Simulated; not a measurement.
## AgCl: single-point calculation

AgCl (2 atoms in the cell), computed with DFT, PBE, plane waves, PAW, no spin polarisation.

The structure was built on a prototype by a generator. The geometry comes from this level: r2SCAN. It belongs to a series of runs on one base structure; here: accuracy = low. Figures and captions count atoms from 1; the log counts them from 0 in places.

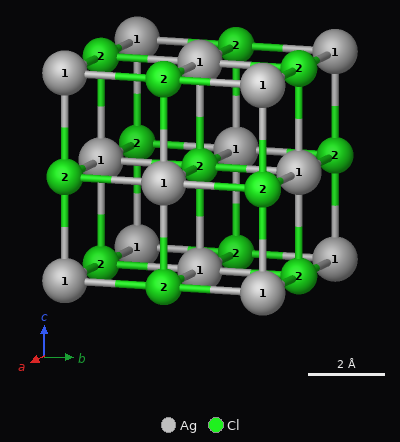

Fig. 1: The input geometry (ball-and-stick view of the cell 4 times as large as that of the calculation, set on its symmetry axes, seen slightly off an axis; atoms are numbered from 1 in the order of the input).

## Summary

| quantity | value |
| --- | --- |
| outcome | converged |
| space group (tolerance 0.01 Å) | Fm-3m (225) |
| electrons treated | 26 |
| free energy | −8670.8907 eV |
| Fermi energy | 8.103 eV |
| gap on the k-point mesh | 0.91 eV |
| pressure | 1.62 GPa |
| largest force (length of the vector) | under 0.001 eV/Å |
| hardware | 4 threads of an x86-64 CPU, shared host |
| wall time | 6.3 s (CPU time 2.7 s; the host was busy) |
| peak memory | 0.32 GiB |

## Remarks

Settings chosen away from the usual ones: accuracy = low. The input asks for low accuracy.

## The input
```yaml
crystal:
  lattice:
    - [0.0, 2.7731838142, 2.7731838142]
    - [2.7731838142, 0.0, 2.7731838142]
    - [2.7731838142, 2.7731838142, 0.0]
  atoms:
    - { symbol: Ag, position: [0.0, 0.0, 0.0] }
    - { symbol: Cl, position: [0.5, 0.5, 0.5] }
kpoints:
  mp_grid: { grid: [6, 6, 6] }
hamiltonian:
  xc: pbe
scf:
  occupations: { method: fixed }
  n_extra_bands: 4
output:
  forces: true
  stress: true
  eigenvalues: true
accuracy: low
```

Run as:
```bash
dft run input.yaml --threads 4 --pin off --max-ram 3686MiB --backend cpu --events-out ev --progress --plain --runs-dir out
```

## Output
```
scf.n_extra_bands = 4 over 13 filled bands (N_el = 26.0): the run solves 17 bands
Engine: dft, x86_64-unknown-linux-gnu
Pseudopotentials: kind: paw
Pseudopotential: Ag, paw, valence charge 19, recommended cutoff 420 eV (normal), Ag.paw
Pseudopotential: Cl, paw, valence charge 7, recommended cutoff 420 eV (normal), Cl.paw
Functional definition: PBE
  parameter kappa = 0.804
  parameter beta = 0.06672455060314922
  exchange = pbe_x(kappa = kappa, mu = beta*pi^2/3)
  correlation = pbe_c(beta = beta)
Crystal: 2 atoms, lattice volume = 42.655 Å³
Basis set: ecut = 420 eV, 869 PW (Γ), exchange–correlation on 54×54×54 points (8 copies of the dense FFT grid, shifted against one another)
Bands: 17, of which v1, the nominal top of the filled ones, is band 13 counted from 1 (12 counted from 0)
Symmetry: 48 space group operations
Space group: Fm-3m (ITA 225), of the structure as read, at distance tolerance 3.5e-5 Å
k-points: 16 of 216
Non-local potential: Ag, projectors of the file, l = 0: 3, l = 1: 2, l = 2: 2, l = 3: 1
Non-local potential: Cl, projectors of the file, l = 0: 2, l = 1: 2, l = 2: 2
PAW form: soft (Blöchl's): semilocal exchange-correlation on the pseudo side does not see the compensation charge
PAW one-centre angular grid: Ag, 590 points (default); XC on 64 Gauss nodes
PAW one-centre angular grid: Cl, 110 points (default); XC on 64 Gauss nodes
Initial density: superposition of atomic densities (neutral atoms: chi_scale 0, normalization atom), corrected by the library's trained network
Initial wavefunctions: pseudopotential atomic-orbital guess
Functional: x = pbe(κ = 0.804, μ = 0.2195149727645171), c = pbe(β = 0.06672455060314922)
SCF iter   1: F=—  HF=-8670.890040 eV  |F-HF|=—  |Δ(HF+E_count)|=         —  Δρ=5.65e-4  dr2=8.35e-5  ethr=1.77e-3  ⟨swp⟩=4.8  Hψ=1122  notcnv=0  defer=27
preconditioner: auto → none  [insulator: Δε(μ)=0.906 eV  Ē_g=10.935 eV  n_scr=14 (ndim 8)  ℏωp=24.1 eV  f_vac=0.036  ε∞_Penn≈5.9]
SCF iter   2: F=—  HF=-8670.890699 eV  |F-HF|=—  |Δ(HF+E_count)|=   6.59e-4  Δρ=2.26e-4  dr2=1.41e-5  ethr=3.21e-7  ⟨swp⟩=3.0  Hψ=718  notcnv=0  defer=30
SCF iter   3: F=—  HF=-8670.890709 eV  |F-HF|=—  |Δ(HF+E_count)|=   1.01e-5  Δρ=1.25e-4  dr2=2.52e-6  ethr=5.43e-8  ⟨swp⟩=2.0  Hψ=403  notcnv=0  defer=30
SCF iter   4: F=—  HF=-8670.890716 eV  |F-HF|=—  |Δ(HF+E_count)|=   6.47e-6  Δρ=4.47e-5  dr2=3.11e-7  ethr=9.70e-9  ⟨swp⟩=2.1  Hψ=399  notcnv=0  defer=30
iter 5 did not close the SCF: its close was put off for the readings that it lacked (scf_convergence_deferred on its scf_iter line)
SCF iter   5: F=-8670.890717 eV  HF=-8670.890717 eV  |F-HF|=6.68e-8  |Δ(HF+E_count)|=   1.20e-6  Δρ=9.49e-6  dr2=1.33e-8  ethr=1.19e-9  ⟨swp⟩=2.0  Hψ=415  notcnv=0  defer=31
SCF iter   6: F=-8670.890717 eV  HF=-8670.890717 eV  |F-HF|=3.86e-8  |Δ(HF+E_count)|=   8.76e-8  Δρ=1.21e-5  dr2=5.28e-8  ethr=5.11e-11  ⟨swp⟩=5.4  Hψ=1283  notcnv=0
SCF 1 converged in 6 iterations: F = -8670.890717 eV  dr2 = 5.28e-8
  greatest PAW one-centre occupation: 1.000 electrons in one spin orbital (limit 2), on the Ag atom at site 0 (counted from 0), in its partial waves of l = 0
SCF converged after 6 iterations
Free energy (F): -8670.890717 eV
Harris-Foulkes:  -8670.890717 eV  (|F-HF|=3.86e-8)
Internal energy: -8670.890717 eV  (E = F + TS)
E sigma→0 (E₀):  -8670.890717 eV
Fermi energy:    8.103172 eV
--- Per-component energies (eV) ---
  E_band       = -358.446101
  E_kinetic    = 689.400255
  E_local      = -3210.650213  (includes V_loc(G=0)·N_el)
  E_nonlocal   = 112.622716
  E_hartree    = 1409.133056
  E_xc         = -290.089747
  E_vxc        = -354.320902  (∫ρ·V_xc dr)
  E_paw        = -4564.835995  (= ΣΔE_a)
  E_vpaw       = -413.779841  (= ΣTr[D̂ρ^β])
  E_aug_tail   = 0.000408  (compensation charges beyond the density's cutoff)
  E_ewald      = -2816.471196
  E_smearing   = -0.000000  (= −TS)
  E_closure    = 0.000000  (closes the sum)
  Σ components = -8670.890717   (vs F -8670.890717, Δ=0.00e0)
--- Forces (eV/Å), atoms counted from 1 ---
  atom   1  Ag    -0.00000000     0.00000000    -0.00000000
  atom   2  Cl     0.00000000     0.00000000     0.00000000
  max |Σ_I F_I| component: 4.60e-30 eV/Å
--- Stress (GPa, compression-positive) ---
        1.618547      -0.000000       0.000000
       -0.000000       1.618547      -0.000000
       -0.000000      -0.000000       1.618547
  P = ⅓ Tr σ = 1.6185 GPa (16.185 kbar)
--- Band table (eV; the first three rows and the last of 16) ---
  k-point 0: bands = ["-81.5953", "-45.1318", "-45.1318", "-45.1318", "-7.0427", "5.6615", "5.6615", "5.6615", "5.7023", "5.7023", "5.7853", "5.7853", "5.7853", "9.0143", "18.7998", "18.7998", "18.7998"]
  k-point 1: bands = ["-81.5953", "-45.1324", "-45.1319", "-45.1319", "-6.9390", "4.6090", "4.8014", "4.8014", "5.7522", "5.7522", "5.9957", "6.8066", "6.8066", "10.1511", "16.9365", "18.1314", "18.1314"]
  k-point 2: bands = ["-81.5952", "-45.1339", "-45.1321", "-45.1321", "-6.7182", "3.3641", "4.1697", "4.1697", "5.9333", "5.9333", "6.2123", "7.7186", "7.7186", "11.7956", "15.1125", "16.4284", "16.4284"]
  k-point 15: bands = ["-81.5952", "-45.1340", "-45.1333", "-45.1329", "-6.5600", "3.9266", "4.0988", "4.4002", "5.9305", "6.1394", "6.1471", "6.1711", "6.7967", "11.6695", "15.8756", "16.2622", "17.0108"]
```

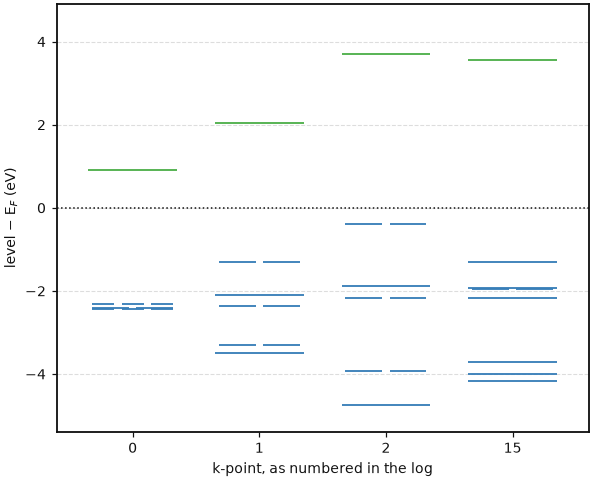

Fig. 2: Kohn–Sham levels near the Fermi level (dotted) at the few k-points that the log prints; levels within 0.02 eV of each other stand side by side. Among these points the highest filled and lowest empty levels are 1.30 eV apart; the gap on the full mesh, 0.91 eV, has an edge at a point that isn't printed.
